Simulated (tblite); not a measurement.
**Geometry relaxation, with input and output: C$_{2}$H$_{9}$ClF$_{2}$O$_{4}$Si$_{4}$ (part 2 of 2)**

Continued. System: C$_{2}$H$_{9}$ClF$_{2}$O$_{4}$Si$_{4}$. Method: GFN2-xTB geometry optimisation, gas phase (tblite 0.8.0). 

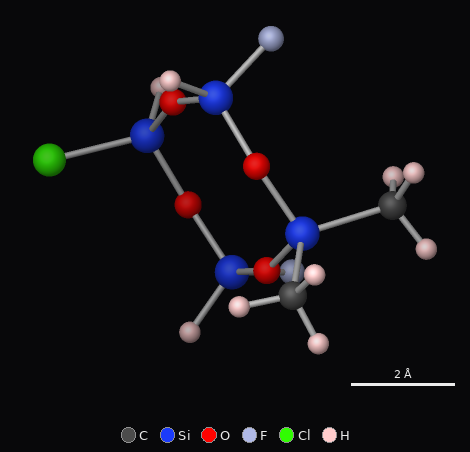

Fig. 1: The geometry at step 146 of the log (ball-and-stick view, seen at a tilt).

Trajectory as extended XYZ, continued
```
22
Properties=species:S:1:pos:R:3:forces:R:3 step=91 energy=-1270.97342
C    -2.3039   -0.5008    1.5809    0.0040   0.0010   0.0050
Si   -1.3070    0.0465    0.0673   -0.0250   0.0020  -0.0040
C    -2.3127    0.7060   -1.3939   -0.0010   0.0020  -0.0070
O    -0.2655    1.1966    0.5967   -0.0010  -0.0020  -0.0080
Si    1.0380    2.0825    0.3235    0.0070  -0.0060   0.0010
F     0.8308    2.8705   -1.0553   -0.0060   0.0030   0.0060
O     2.3802    1.2236    0.1145    0.0060  -0.0050  -0.0030
Si    3.1994   -0.1106   -0.2802    0.0050   0.0050   0.0040
Cl    4.5445   -0.3895    1.1461   -0.0190   0.0000  -0.0190
O     2.2437   -1.4092   -0.2630    0.0040   0.0120  -0.0040
Si    0.8451   -2.1835   -0.4469    0.0090   0.0000  -0.0010
F     0.9046   -2.8367   -1.9035   -0.0050   0.0000  -0.0060
O    -0.4352   -1.2276   -0.4755    0.0040   0.0020   0.0110
H    -1.6619   -0.8634    2.3785    0.0100  -0.0030  -0.0010
H    -2.9860   -1.3023    1.3162    0.0000   0.0070   0.0140
H    -2.8942    0.3168    1.9812   -0.0050  -0.0050  -0.0020
H    -1.6680    1.1041   -2.1727    0.0120   0.0040   0.0040
H    -2.9708    1.5074   -1.0720   -0.0020   0.0020  -0.0190
H    -2.9281   -0.0694   -1.8389    0.0000  -0.0030   0.0050
H     1.2259    2.9765    1.4326    0.0010   0.0040   0.0040
H     3.7451    0.0710   -1.6087   -0.0040  -0.0070   0.0180
H     0.7658   -3.1889    0.5806    0.0040  -0.0140   0.0020
22
Properties=species:S:1:pos:R:3:forces:R:3 step=109 energy=-1270.97825
C    -2.3293   -0.4174    1.6285   -0.0020  -0.0070  -0.0160
Si   -1.3179    0.0352    0.0914   -0.0400  -0.0080   0.0030
C    -2.2839    0.6252   -1.4297    0.0060  -0.0070   0.0160
O    -0.2794    1.2019    0.5896    0.0060  -0.0210  -0.0280
Si    1.0335    2.0855    0.3624   -0.0010  -0.0020  -0.0050
F     0.8062    2.9776   -0.9475    0.0120  -0.0050  -0.0040
O     2.3569    1.2261    0.0560    0.0080   0.0120  -0.0030
Si    3.1959   -0.1040   -0.3045    0.0070   0.0160   0.0070
Cl    4.4781   -0.4087    1.1746   -0.0200   0.0060  -0.0100
O     2.2432   -1.4019   -0.3608    0.0000   0.0130   0.0020
Si    0.8513   -2.1973   -0.4945   -0.0010  -0.0060  -0.0100
F     0.8320   -2.7554   -1.9920   -0.0190   0.0100  -0.0210
O    -0.4507   -1.2831   -0.3485    0.0220   0.0200   0.0150
H    -1.6859   -0.7449    2.4412   -0.0240   0.0190  -0.0040
H    -3.0265   -1.2215    1.4168    0.0090   0.0020  -0.0090
H    -2.9060    0.4321    1.9808    0.0210  -0.0170   0.0100
H    -1.6149    1.0006   -2.2003    0.0020  -0.0110   0.0130
H    -2.9680    1.4290   -1.1731    0.0230  -0.0060   0.0110
H    -2.8716   -0.1785   -1.8633    0.0190  -0.0010   0.0040
H     1.2540    2.8996    1.5265   -0.0010  -0.0010   0.0090
H     3.8035    0.0973   -1.6018   -0.0060  -0.0040   0.0000
H     0.8690   -3.2782    0.4556   -0.0220  -0.0020   0.0210
22
Properties=species:S:1:pos:R:3:forces:R:3 step=127 energy=-1270.98296
C    -2.3684   -0.3190    1.6746   -0.0030   0.0060   0.0000
Si   -1.3183    0.0056    0.1335    0.0120  -0.0120  -0.0060
C    -2.2320    0.4960   -1.4512    0.0010   0.0070   0.0010
O    -0.2768    1.1998    0.5460   -0.0020   0.0070   0.0120
Si    1.0424    2.0870    0.3978   -0.0010   0.0110  -0.0010
F     0.8118    3.1123   -0.8089    0.0020  -0.0110   0.0060
O     2.3504    1.2562   -0.0338   -0.0130   0.0050   0.0020
Si    3.1910   -0.0846   -0.3420   -0.0060   0.0000   0.0010
Cl    4.3704   -0.4196    1.2147   -0.0060  -0.0040  -0.0110
O     2.2333   -1.3719   -0.4934   -0.0110   0.0020   0.0120
Si    0.8511   -2.1929   -0.5548   -0.0180  -0.0070  -0.0130
F     0.6899   -2.6009   -2.0935   -0.0120   0.0150   0.0090
O    -0.4435   -1.3496   -0.1479    0.0390  -0.0140  -0.0070
H    -1.7520   -0.5990    2.5242    0.0000  -0.0010  -0.0020
H    -3.0828   -1.1183    1.5084    0.0040   0.0020  -0.0130
H    -2.9251    0.5703    1.9507   -0.0150  -0.0060   0.0140
H    -1.5333    0.8422   -2.2086    0.0000  -0.0080  -0.0090
H    -2.9343    1.3027   -1.2638   -0.0030  -0.0020  -0.0070
H    -2.7881   -0.3377   -1.8690    0.0050   0.0010   0.0080
H     1.2776    2.7733    1.6404    0.0170   0.0070  -0.0040
H     3.8709    0.1247   -1.6008    0.0030  -0.0050   0.0050
H     0.9555   -3.3573    0.2846    0.0090   0.0060   0.0040
22
Properties=species:S:1:pos:R:3:forces:R:3 step=146 energy=-1270.98606
C    -2.3899   -0.2752    1.6899    0.0020  -0.0010   0.0000
Si   -1.2995    0.0092    0.1697   -0.0050  -0.0030   0.0030
C    -2.1768    0.4171   -1.4587   -0.0030  -0.0030  -0.0040
O    -0.2773    1.2249    0.5670   -0.0030  -0.0060   0.0140
Si    1.0504    2.1008    0.4244   -0.0080   0.0050  -0.0050
F     0.7941    3.1732   -0.7339    0.0130   0.0060  -0.0090
O     2.3305    1.2697   -0.0853   -0.0050  -0.0040   0.0000
Si    3.1702   -0.0775   -0.3628    0.0120   0.0010  -0.0060
Cl    4.2962   -0.4333    1.2279    0.0000   0.0000   0.0020
O     2.2186   -1.3615   -0.5665    0.0010   0.0000   0.0010
Si    0.8330   -2.1780   -0.5851   -0.0090   0.0050  -0.0050
F     0.5566   -2.4771   -2.1327    0.0040  -0.0020   0.0040
O    -0.4144   -1.3575   -0.0179    0.0100   0.0050   0.0030
H    -1.7945   -0.5404    2.5591   -0.0110   0.0040   0.0020
H    -3.0976   -1.0791    1.5179   -0.0080   0.0080   0.0040
H    -2.9540    0.6186    1.9353   -0.0020  -0.0180   0.0010
H    -1.4672    0.7196   -2.2246    0.0170   0.0010   0.0110
H    -2.8887    1.2273   -1.3347    0.0000   0.0080   0.0000
H    -2.7188   -0.4444   -1.8371   -0.0100  -0.0040   0.0000
H     1.3395    2.7400    1.6810   -0.0060  -0.0020  -0.0020
H     3.8891    0.1332   -1.5981    0.0150   0.0050  -0.0130
H     0.9901   -3.3904    0.1726   -0.0070  -0.0040   0.0000
22
Properties=species:S:1:pos:R:3:forces:R:3 step=164 energy=-1270.98714
C    -2.4043   -0.2778    1.6965   -0.0020   0.0040  -0.0010
Si   -1.2984    0.0154    0.1885   -0.0050  -0.0110   0.0100
C    -2.1566    0.4051   -1.4541    0.0010   0.0010   0.0040
O    -0.2871    1.2404    0.5879   -0.0040  -0.0070   0.0040
Si    1.0478    2.1024    0.4226   -0.0040   0.0000  -0.0020
F     0.7966    3.1719   -0.7396   -0.0040   0.0030  -0.0060
O     2.3157    1.2599   -0.0980    0.0070   0.0010   0.0020
Si    3.1703   -0.0779   -0.3743    0.0010  -0.0060   0.0000
Cl    4.2882   -0.4327    1.2224    0.0030   0.0010   0.0040
O     2.2258   -1.3663   -0.5879   -0.0030  -0.0020  -0.0030
Si    0.8302   -2.1672   -0.5905    0.0040  -0.0030   0.0040
F     0.5249   -2.4458   -2.1365    0.0000   0.0030   0.0020
O    -0.3961   -1.3421    0.0141   -0.0010  -0.0030   0.0050
H    -1.8199   -0.5411    2.5738   -0.0050  -0.0020  -0.0080
H    -3.1072   -1.0839    1.5139    0.0090   0.0030   0.0010
H    -2.9777    0.6110    1.9379    0.0020   0.0000  -0.0060
H    -1.4303    0.6828   -2.2139   -0.0010   0.0000  -0.0020
H    -2.8582    1.2277   -1.3546    0.0010   0.0060  -0.0020
H    -2.7055   -0.4562   -1.8231   -0.0030   0.0040  -0.0030
H     1.3499    2.7435    1.6747    0.0020   0.0040   0.0050
H     3.8994    0.1412   -1.6026    0.0000   0.0020  -0.0060
H     0.9822   -3.3910    0.1500    0.0040   0.0010  -0.0030
22
Properties=species:S:1:pos:R:3:forces:R:3 step=182 energy=-1270.98798
C    -2.4205   -0.2941    1.6924    0.0010   0.0050   0.0020
Si   -1.2938    0.0061    0.2026   -0.0080  -0.0050  -0.0040
C    -2.1344    0.4245   -1.4428   -0.0020  -0.0010  -0.0040
O    -0.2854    1.2270    0.6246   -0.0030  -0.0100   0.0050
Si    1.0376    2.0978    0.4157   -0.0060   0.0010  -0.0030
F     0.7658    3.1227   -0.7817   -0.0070   0.0130  -0.0120
O     2.3121    1.2529   -0.0827    0.0110   0.0020  -0.0010
Si    3.1712   -0.0775   -0.3797   -0.0030  -0.0090  -0.0020
Cl    4.3075   -0.4287    1.2044    0.0060  -0.0040   0.0000
O     2.2326   -1.3714   -0.5897   -0.0130   0.0090   0.0010
Si    0.8349   -2.1690   -0.5826    0.0170  -0.0080   0.0080
F     0.5115   -2.4354   -2.1269    0.0030  -0.0030  -0.0100
O    -0.3869   -1.3497    0.0389   -0.0140   0.0080  -0.0080
H    -1.8472   -0.5529    2.5780   -0.0050  -0.0020   0.0020
H    -3.1151   -1.1050    1.5002    0.0070   0.0040  -0.0010
H    -3.0023    0.5917    1.9233   -0.0050   0.0010   0.0020
H    -1.3978    0.6688   -2.2042    0.0080  -0.0010   0.0020
H    -2.7964    1.2794   -1.3430    0.0040   0.0100   0.0030
H    -2.7256   -0.4072   -1.8140    0.0060  -0.0130   0.0110
H     1.3422    2.7846    1.6421    0.0030   0.0050   0.0120
H     3.8822    0.1513   -1.6172    0.0030   0.0000   0.0000
H     0.9974   -3.3965    0.1494   -0.0030   0.0000  -0.0030
22
Properties=species:S:1:pos:R:3:forces:R:3 step=201 energy=-1270.98879
C    -2.4325   -0.3043    1.6943    0.0010   0.0010   0.0010
Si   -1.2903   -0.0008    0.2172   -0.0020  -0.0010   0.0030
C    -2.1084    0.4407   -1.4327    0.0000  -0.0010   0.0000
O    -0.2704    1.2029    0.6622   -0.0020  -0.0010   0.0010
Si    1.0296    2.0976    0.4109    0.0010  -0.0030   0.0000
F     0.7246    3.0803   -0.8148    0.0000   0.0000   0.0010
O     2.3197    1.2641   -0.0680    0.0000   0.0000   0.0010
Si    3.1664   -0.0707   -0.3836    0.0020   0.0020   0.0000
Cl    4.3239   -0.4355    1.1820    0.0010   0.0000   0.0000
O     2.2186   -1.3587   -0.5851    0.0010   0.0010  -0.0020
Si    0.8312   -2.1732   -0.5817   -0.0020   0.0020  -0.0010
F     0.5152   -2.4402   -2.1279    0.0000   0.0020   0.0020
O    -0.3992   -1.3653    0.0392   -0.0010  -0.0020  -0.0030
H    -1.8704   -0.5578    2.5884    0.0000   0.0000  -0.0020
H    -3.1175   -1.1209    1.4928    0.0000   0.0030   0.0020
H    -3.0246    0.5772    1.9160    0.0000  -0.0020  -0.0020
H    -1.3577    0.6454   -2.1920    0.0020  -0.0010  -0.0030
H    -2.7322    1.3250   -1.3432   -0.0010   0.0030   0.0000
H    -2.7323   -0.3695   -1.7978   -0.0020  -0.0020   0.0000
H     1.3303    2.8260    1.6143    0.0000  -0.0020  -0.0010
H     3.8639    0.1593   -1.6289   -0.0010   0.0000   0.0000
H     1.0019   -3.4021    0.1456    0.0000   0.0010   0.0020
```

The run was set up as follows.

Input
```
{"job": {"xc": "GFN2-xTB", "basis": "xTB", "kind": "relax"}, "charge": 0, "multiplicity": 1}
C     -2.291600    -0.665100     1.382300
Si    -1.236400     0.081500     0.016800
C     -2.372900     0.843700    -1.239300
O     -0.224600     1.240900     0.661200
Si     1.094200     2.134000     0.258300
F      0.952200     2.549200    -1.290900
O      2.475700     1.263100     0.431900
Si     3.134700    -0.117700    -0.163800
Cl     4.925200    -0.363000     0.785500
O      2.221000    -1.439800     0.228100
Si     0.873800    -2.197000    -0.339200
F      1.254900    -2.975000    -1.681400
O     -0.310400    -1.098500    -0.682000
H     -1.674500    -1.111900     2.160800
H     -2.959700    -1.429200     0.979600
H     -2.926700     0.110400     1.856600
H     -1.809200     1.290000    -2.062100
H     -2.989100     1.630000    -0.785900
H     -3.056800     0.096100    -1.652900
H      1.157900     3.356400     1.093800
H      3.373400    -0.020500    -1.619300
H      0.378600    -3.158500     0.669100
```

The first line tells a small driver script what to run in tblite; the rest is the geometry in Å.

Launched with:
```bash
OMP_NUM_THREADS=1 python <driver script> task.json out
```

Key numbers

| quantity | value |
| --- | --- |
| outcome | converged |
| total energy | −1270.9888 eV |
| hardware | 1 CPU thread, shared host |
| wall time | 4 s |
| peak memory | 1.7 GiB |

Hardware: one thread of Intel Xeon 6975P-C. The machine was shared with other jobs.
